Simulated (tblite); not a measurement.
## C7H13PS: geometry relaxation (part 1 of 4)

The run: geometry relaxation of C7H13PS, SMILES C=C(C)P1CCSCC1. Method and program: GFN2-xTB geometry optimisation, gas phase (tblite 0.8.0).

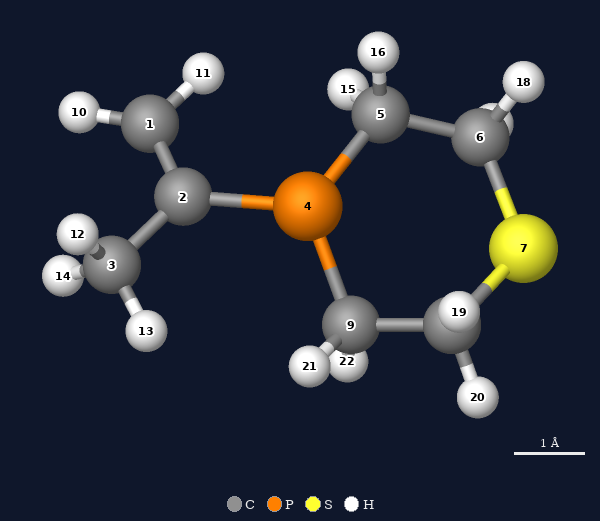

The input geometry (ball-and-stick view, seen at a tilt; atoms are numbered from 1 in the order of the input). Bond lengths as drawn: C–C 1.35 to 1.51 Å, C–H 1.05 to 1.13 Å, C–P 1.80 to 1.82 Å and C–S 1.76 to 1.78 Å.

## Input
```
{"job": {"kind": "relax", "xc": "GFN2-xTB", "basis": "xTB"}, "charge": 0, "multiplicity": 1}
C      2.510300    -0.939300     0.587900
C      1.817000     0.173700     0.280800
C      2.638900     1.364600    -0.063700
P     -0.000200     0.167700     0.325000
C     -0.771300    -1.414100     0.767900
C     -2.148500    -1.675200     0.259900
S     -2.981900    -0.422600    -0.648100
C     -2.258400     1.199200    -0.744200
C     -0.766100     1.163200    -0.970200
H      3.558600    -1.024500     0.594400
H      1.893500    -1.811100     0.847700
H      3.003900     1.791400     0.876000
H      2.005500     2.140000    -0.560000
H      3.459200     1.006000    -0.715500
H     -0.112300    -2.246200     0.401600
H     -0.777700    -1.511500     1.884800
H     -2.109400    -2.610200    -0.340600
H     -2.768900    -1.967500     1.154200
H     -2.536700     1.843700     0.140900
H     -2.694400     1.726600    -1.615800
H     -0.377900     2.217700    -0.865700
H     -0.593600     0.847700    -1.998900
```

The first line tells a small driver script what to run in tblite; the rest is the geometry in Å.

Launch command:
```bash
OMP_NUM_THREADS=1 python <driver script> task.json out
```

## The program's output
```
step      E/eV     max force
  0    -741.82930    4.290
  1    -742.44239    3.341
  2    -742.83690    1.766
  3    -743.00295    0.973
  4    -743.09037    0.644
  5    -743.16286    0.766
  6    -743.22174    0.815
  7    -743.29383    0.700
  8    -743.36179    0.554
  9    -743.41257    0.507
 10    -743.45927    0.473
 11    -743.51466    0.453
 12    -743.56050    0.491
 13    -743.59729    0.394
 14    -743.62878    0.392
 15    -743.65916    0.399
 16    -743.69249    0.411
 17    -743.72146    0.341
 18    -743.74274    0.300
 19    -743.76028    0.260
 20    -743.77854    0.286
 21    -743.79885    0.360
 22    -743.82022    0.330
 23    -743.83883    0.271
 24    -743.85157    0.250
 25    -743.86268    0.224
 26    -743.87828    0.252
 27    -743.89777    0.369
 28    -743.91882    0.418
 29    -743.93775    0.340
 30    -743.95653    0.568
 31    -743.97770    0.389
 32    -744.00667    0.295
 33    -744.01980    0.262
 34    -744.03622    0.244
 35    -744.05170    0.299
 36    -744.06792    0.326
 37    -744.07816    0.290
 38    -744.08598    0.173
 39    -744.09194    0.163
 40    -744.09885    0.179
 41    -744.10516    0.192
 42    -744.11142    0.203
 43    -744.11655    0.165
 44    -744.12130    0.147
 45    -744.12540    0.146
 46    -744.12836    0.103
 47    -744.12996    0.087
 48    -744.13083    0.062
 49    -744.13148    0.048
 50    -744.13208    0.051
 51    -744.13268    0.061
 52    -744.13329    0.055
 53    -744.13392    0.053
 54    -744.13458    0.052
 55    -744.13524    0.049
 56    -744.13592    0.058
 57    -744.13661    0.066
 58    -744.13723    0.058
 59    -744.13774    0.054
 60    -744.13825    0.052
 61    -744.13885    0.067
 62    -744.13954    0.076
 63    -744.14020    0.066
 64    -744.14080    0.072
 65    -744.14147    0.067
 66    -744.14241    0.074
 67    -744.14364    0.085
 68    -744.14480    0.064
 69    -744.14562    0.064
 70    -744.14628    0.067
 71    -744.14695    0.065
 72    -744.14758    0.058
 73    -744.14817    0.049
 74    -744.14880    0.069
 75    -744.14971    0.080
 76    -744.15127    0.111
 77    -744.15320    0.093
 78    -744.15499    0.084
 79    -744.15624    0.120
 80    -744.15732    0.146
 81    -744.15939    0.093
 82    -744.16215    0.070
 83    -744.16506    0.080
 84    -744.16636    0.089
 85    -744.16762    0.070
 86    -744.16890    0.062
 87    -744.17028    0.069
 88    -744.17127    0.058
 89    -744.17196    0.044
 90    -744.17235    0.045
 91    -744.17275    0.048
 92    -744.17316    0.053
 93    -744.17358    0.043
 94    -744.17387    0.035
 95    -744.17407    0.028
 96    -744.17424    0.028
 97    -744.17441    0.030
 98    -744.17455    0.028
 99    -744.17466    0.020
100    -744.17475    0.019
101    -744.17482    0.023
102    -744.17487    0.014
103    -744.17490    0.012
104    -744.17494    0.011
105    -744.17499    0.012
106    -744.17503    0.012
107    -744.17507    0.014
108    -744.17510    0.016
109    -744.17514    0.015
110    -744.17518    0.013
111    -744.17522    0.010
```

## Trajectory as extended XYZ (Å, eV, eV/Å), 37 of the 112 frames kept, from step=0 to step=111
```
22
Properties=species:S:1:pos:R:3:forces:R:3 step=0 energy=-741.82930
C     2.5103   -0.9393    0.5879   -2.4040  -0.4590   0.1560
C     1.8170    0.1737    0.2808    0.3770  -1.7150  -0.8590
C     2.6389    1.3646   -0.0637   -0.8240   0.8270  -0.4580
P    -0.0002    0.1677    0.3250    1.3010   2.4580   3.2670
C    -0.7713   -1.4141    0.7679    1.5340  -1.6540  -0.0410
C    -2.1485   -1.6752    0.2599   -0.1870  -1.7750   1.4030
S    -2.9819   -0.4226   -0.6481   -2.3650  -0.0570  -1.6160
C    -2.2584    1.1992   -0.7442    0.2720   1.7470   0.7180
C    -0.7661    1.1632   -0.9702    0.1820   0.7690  -1.0670
H     3.5586   -1.0245    0.5944    0.6960   0.0540   0.1930
H     1.8935   -1.8111    0.8477    0.7970   0.1360  -0.0710
H     3.0039    1.7914    0.8760    0.2140   0.0240  -0.3520
H     2.0055    2.1400   -0.5600    0.7440  -0.4890   0.1660
H     3.4592    1.0060   -0.7155   -0.4180   0.6800   0.4160
H    -0.1123   -2.2462    0.4016   -0.2130   0.3630   0.2390
H    -0.7777   -1.5115    1.8848    0.3070   0.4650  -0.7210
H    -2.1094   -2.6102   -0.3406   -0.3440   0.7290  -0.2010
H    -2.7689   -1.9675    1.1542    0.0880   0.4810  -0.7360
H    -2.5367    1.8437    0.1409    0.3360  -0.8010  -0.4540
H    -2.6944    1.7266   -1.6158   -0.2300  -0.6330   0.3170
H    -0.3779    2.2177   -0.8657   -0.0750  -0.9460  -0.0200
H    -0.5936    0.8477   -1.9989    0.2110  -0.1990  -0.2780
22
Properties=species:S:1:pos:R:3:forces:R:3 step=3 energy=-743.00295
C     2.4681   -0.9650    0.5905    0.3690  -0.8190   0.0770
C     1.8253    0.1188    0.2166   -0.6220   0.7380  -0.1260
C     2.6098    1.3705   -0.0707   -0.0380  -0.3330   0.0390
P     0.0299    0.3133    0.5210   -0.4540   0.1900   0.3950
C    -0.7178   -1.4508    0.7624   -0.1270   0.9020  -0.2140
C    -2.1426   -1.7234    0.2973   -0.0270   0.7960  -0.5380
S    -3.0842   -0.4281   -0.7200    0.4180  -0.0280   0.1920
C    -2.2431    1.2453   -0.7367   -0.1680  -0.8420  -0.2560
C    -0.7546    1.1740   -0.9965    0.1460  -0.5530   0.6430
H     3.5517   -1.0203    0.6067   -0.2540  -0.0340   0.0100
H     1.9170   -1.8435    0.8560    0.1570  -0.3330   0.1230
H     3.0122    1.7914    0.8518   -0.0700  -0.0470  -0.0300
H     2.0298    2.1320   -0.5653   -0.1590   0.1640  -0.2010
H     3.4367    1.0532   -0.6943    0.2230   0.3070  -0.1720
H    -0.0949   -2.2542    0.3994    0.4290  -0.0010  -0.2110
H    -0.7512   -1.4886    1.8511    0.3040  -0.0730   0.1630
H    -2.1338   -2.5823   -0.3617   -0.1820  -0.0610  -0.2570
H    -2.7835   -1.9460    1.1389   -0.2260   0.1200   0.1390
H    -2.5211    1.8119    0.1435    0.1120  -0.1400   0.3090
H    -2.7151    1.6981   -1.6013   -0.2920   0.1130  -0.1190
H    -0.3720    2.1838   -0.8719    0.1960   0.2370  -0.2230
H    -0.5770    0.8292   -2.0185    0.2650  -0.3020   0.2580
22
Properties=species:S:1:pos:R:3:forces:R:3 step=6 energy=-743.22174
C     2.4522   -0.9883    0.5793   -0.3870   0.0690  -0.0320
C     1.7949    0.1165    0.2180    0.0640  -0.1070   0.3500
C     2.5985    1.3574   -0.0785   -0.0520   0.1270  -0.1250
P     0.0039    0.3592    0.5940    0.1360  -0.1500  -0.2020
C    -0.7085   -1.3967    0.7461   -0.0330  -0.2310   0.0810
C    -2.1478   -1.6770    0.2690    0.1180  -0.1850   0.2340
S    -3.0763   -0.4338   -0.7263   -0.1240  -0.0310  -0.2360
C    -2.2534    1.1992   -0.7465    0.1560   0.3210   0.1530
C    -0.7409    1.1421   -0.9536   -0.1360   0.2350  -0.1190
H     3.5318   -1.0244    0.6074   -0.1030  -0.0270  -0.1550
H     1.9355   -1.8882    0.8717    0.1240   0.0180   0.0150
H     3.0043    1.7850    0.8429   -0.1600  -0.0750  -0.0340
H     2.0248    2.1378   -0.5809   -0.0290  -0.1570   0.0380
H     3.4498    1.0925   -0.7048   -0.0510   0.0340  -0.0420
H    -0.0636   -2.2275    0.3827   -0.1430   0.7970  -0.0960
H    -0.7167   -1.4909    1.8474    0.0590  -0.0680  -0.2200
H    -2.1552   -2.5665   -0.3828    0.0240   0.3710   0.1200
H    -2.7956   -1.9215    1.1315    0.2300   0.2880  -0.3250
H    -2.5036    1.7772    0.1594    0.0620  -0.3820  -0.1320
H    -2.7415    1.6952   -1.6004    0.1090  -0.1690   0.2300
H    -0.3598    2.1817   -0.8959   -0.1380  -0.2910  -0.0870
H    -0.5432    0.7903   -1.9814    0.2730  -0.3910   0.5850
22
Properties=species:S:1:pos:R:3:forces:R:3 step=9 energy=-743.41257
C     2.4047   -1.0119    0.5675    0.1420   0.0900   0.1900
C     1.7641    0.1150    0.2592    0.1640  -0.0020  -0.2040
C     2.5802    1.3483   -0.0970   -0.0480  -0.0420   0.1500
P    -0.0137    0.3953    0.6513    0.1980   0.1430   0.0080
C    -0.7113   -1.3449    0.7382   -0.0430   0.0430   0.0870
C    -2.1340   -1.6327    0.2560    0.0220  -0.0240   0.0260
S    -3.0766   -0.4420   -0.7685   -0.0830   0.0460  -0.3210
C    -2.2455    1.1721   -0.7458    0.0560   0.0580   0.0360
C    -0.7399    1.1253   -0.9099    0.0690  -0.0570  -0.1570
H     3.4849   -1.0329    0.5806    0.0240  -0.0020  -0.2710
H     1.9665   -1.9414    0.8940   -0.2170   0.1950  -0.0250
H     2.9706    1.7692    0.8293   -0.0600   0.1050   0.0630
H     2.0060    2.1253   -0.5970   -0.1770  -0.1180   0.0410
H     3.4536    1.1389   -0.7232   -0.2940  -0.2990   0.0840
H    -0.0334   -2.0914    0.3342    0.1590   0.1320  -0.4630
H    -0.6698   -1.5066    1.8209   -0.1830  -0.1040   0.1120
H    -2.1719   -2.5053   -0.3947    0.2810  -0.1430   0.0260
H    -2.7862   -1.8525    1.0935   -0.0950   0.0970   0.2900
H    -2.4796    1.6900    0.1770   -0.1860   0.0680   0.3060
H    -2.7567    1.6743   -1.5707    0.1920   0.1190   0.0000
H    -0.3620    2.1507   -0.9367   -0.0460   0.1440   0.0320
H    -0.4606    0.6766   -1.8597    0.1240  -0.4490  -0.0110
22
Properties=species:S:1:pos:R:3:forces:R:3 step=12 energy=-743.56050
C     2.3827   -1.0170    0.5846    0.2780  -0.0100  -0.0740
C     1.7575    0.1124    0.2731   -0.2200   0.0100  -0.0340
C     2.5545    1.3400   -0.0927   -0.0820   0.0080   0.0590
P     0.0009    0.4409    0.6937   -0.2010   0.1460   0.3120
C    -0.7128   -1.2995    0.7416    0.1780   0.2010  -0.2070
C    -2.1268   -1.5991    0.2524   -0.2210   0.2230  -0.1540
S    -3.0784   -0.4454   -0.8525    0.4530  -0.1230   0.1430
C    -2.2321    1.1606   -0.7308   -0.1140  -0.2690   0.0230
C    -0.7250    1.1049   -0.8968    0.1970  -0.2190   0.2100
H     3.4550   -1.0429    0.5095    0.2320  -0.0840  -0.1300
H     1.9562   -1.9494    0.9096   -0.2570   0.1670   0.0550
H     2.9303    1.7742    0.8303    0.0460   0.1600   0.0640
H     1.9587    2.0917   -0.6016   -0.1660  -0.0010   0.0230
H     3.4114    1.1248   -0.7274   -0.0310  -0.2450   0.0360
H     0.0066   -1.9331    0.2193   -0.1000  -0.0380  -0.1200
H    -0.6592   -1.5415    1.8100   -0.0220  -0.1350  -0.1030
H    -2.1375   -2.4737   -0.3926    0.1460  -0.2840   0.1970
H    -2.7864   -1.7725    1.0977   -0.0770   0.0080   0.0850
H    -2.4863    1.6175    0.2301   -0.0070   0.0210  -0.0720
H    -2.7338    1.6812   -1.5426    0.1410   0.3810  -0.0380
H    -0.3736    2.1381   -0.9728    0.0910  -0.0580  -0.2080
H    -0.3722    0.5071   -1.7439   -0.2610   0.1390  -0.0680
22
Properties=species:S:1:pos:R:3:forces:R:3 step=15 energy=-743.65916
C     2.3999   -1.0098    0.5850   -0.2130   0.0330  -0.1780
C     1.7457    0.1105    0.2815    0.0990   0.0690   0.3800
C     2.5342    1.3401   -0.0803   -0.0440   0.0260  -0.0440
P    -0.0043    0.4681    0.7358   -0.0030  -0.0900   0.1140
C    -0.7051   -1.2687    0.7264   -0.1350  -0.1220  -0.0030
C    -2.1359   -1.5775    0.2469    0.2710  -0.2000   0.1960
S    -3.0340   -0.4608   -0.8859   -0.0210  -0.0710  -0.2350
C    -2.2278    1.1447   -0.7221    0.1950   0.2230  -0.0450
C    -0.7058    1.0829   -0.8755   -0.1490   0.1320   0.0410
H     3.4733   -1.0584    0.4564   -0.1280  -0.0830  -0.0230
H     1.9165   -1.9148    0.9194    0.0980   0.1000   0.0460
H     2.9171    1.7980    0.8369   -0.0320  -0.0030  -0.1600
H     1.9170    2.0731   -0.5961    0.0340   0.0110   0.0060
H     3.3780    1.0762   -0.7184   -0.0400   0.0600   0.0770
H     0.0065   -1.8719    0.1490   -0.1790   0.0450   0.0680
H    -0.6652   -1.5752    1.7866    0.1610  -0.0690  -0.3380
H    -2.0974   -2.4958   -0.3545   -0.1080   0.0560   0.3260
H    -2.7921   -1.7378    1.1114    0.0870   0.0820  -0.2040
H    -2.4964    1.5952    0.2444    0.0650  -0.0940  -0.1610
H    -2.6924    1.7288   -1.5282    0.1540  -0.0460   0.1830
H    -0.3698    2.1220   -1.0095    0.1100  -0.2730  -0.1240
H    -0.3724    0.4504   -1.7108   -0.2220   0.2140   0.0770
22
Properties=species:S:1:pos:R:3:forces:R:3 step=18 energy=-743.74274
C     2.3838   -1.0111    0.5624   -0.1540   0.0400   0.1000
C     1.7303    0.1261    0.3472    0.0670   0.0900   0.0720
C     2.5017    1.3392   -0.0761    0.0070   0.0720   0.0380
P    -0.0205    0.4990    0.8124    0.0580  -0.0430  -0.1550
C    -0.7058   -1.2310    0.7049    0.1450  -0.1800   0.0390
C    -2.1188   -1.5539    0.2504   -0.1280   0.0200  -0.0620
S    -2.9807   -0.4868   -0.9616    0.0510   0.0640  -0.1810
C    -2.2044    1.1336   -0.7185   -0.0330  -0.0060   0.0610
C    -0.6942    1.0644   -0.8325    0.1110   0.0500  -0.1460
H     3.4535   -1.0879    0.3904   -0.2950  -0.0060  -0.0540
H     1.8972   -1.8894    0.9445    0.0730  -0.1230   0.0500
H     2.8916    1.8212    0.8197    0.0500   0.1200  -0.0250
H     1.8722    2.0546   -0.5980    0.0560   0.0300  -0.0620
H     3.3413    1.0509   -0.7062   -0.0360   0.1000  -0.0040
H    -0.0029   -1.7691    0.0672    0.0030  -0.0610  -0.0770
H    -0.6307   -1.6277    1.7195    0.1980  -0.1450   0.0740
H    -2.0777   -2.5040   -0.2800   -0.1320  -0.1610   0.0620
H    -2.7909   -1.6692    1.0970   -0.0800   0.1530   0.1130
H    -2.4931    1.5361    0.2521   -0.0810  -0.0250   0.1490
H    -2.6389    1.7701   -1.4889   -0.0190  -0.0640  -0.0840
H    -0.3448    2.0683   -1.0754    0.2000   0.0620   0.0850
H    -0.3785    0.3861   -1.6321   -0.0610   0.0090   0.0090
22
Properties=species:S:1:pos:R:3:forces:R:3 step=22 energy=-743.82022
C     2.3286   -1.0076    0.5712    0.1260  -0.0420   0.1260
C     1.7209    0.1607    0.4192   -0.1790  -0.0440  -0.2280
C     2.4794    1.3592   -0.0638    0.0590   0.0150   0.0270
P    -0.0328    0.5099    0.8493   -0.1700  -0.0810   0.0880
C    -0.6867   -1.2402    0.6880   -0.1190   0.0410  -0.1220
C    -2.1236   -1.5370    0.2481    0.0840  -0.0410   0.1580
S    -2.9064   -0.5014   -1.0594    0.2260  -0.1270   0.2050
C    -2.1853    1.1292   -0.7056    0.0450   0.0240  -0.0560
C    -0.6689    1.0643   -0.8150   -0.0590  -0.0380   0.1220
H     3.3687   -1.1144    0.3171    0.1640   0.0450  -0.0560
H     1.8938   -1.8996    0.9824   -0.2050   0.0400   0.0310
H     2.8859    1.8810    0.7994    0.0340   0.1390   0.0380
H     1.8478    2.0496   -0.6163   -0.0010   0.0190   0.0300
H     3.3074    1.0585   -0.6994    0.0640  -0.0100  -0.0200
H    -0.0102   -1.7044   -0.0248    0.0790  -0.1740  -0.1630
H    -0.5425   -1.7127    1.6656    0.0020  -0.0380  -0.0650
H    -2.1087   -2.5409   -0.1904   -0.1920   0.1140   0.0360
H    -2.8059   -1.5580    1.1004    0.0130   0.2110  -0.0310
H    -2.5076    1.4697    0.2837   -0.0160  -0.0540  -0.0820
H    -2.6004    1.7868   -1.4687   -0.1010  -0.0010   0.0190
H    -0.2674    2.0334   -1.1101    0.0030   0.0880   0.1450
H    -0.3966    0.3332   -1.5726    0.1430  -0.0880  -0.2000
```

The GFN2-xTB geometry optimisation behind this (22 atoms in its input) took 1.1 s of wall time on one thread of Arm Neoverse V1, with a peak memory of 0.18 GiB. The host was shared, so the time is rough.
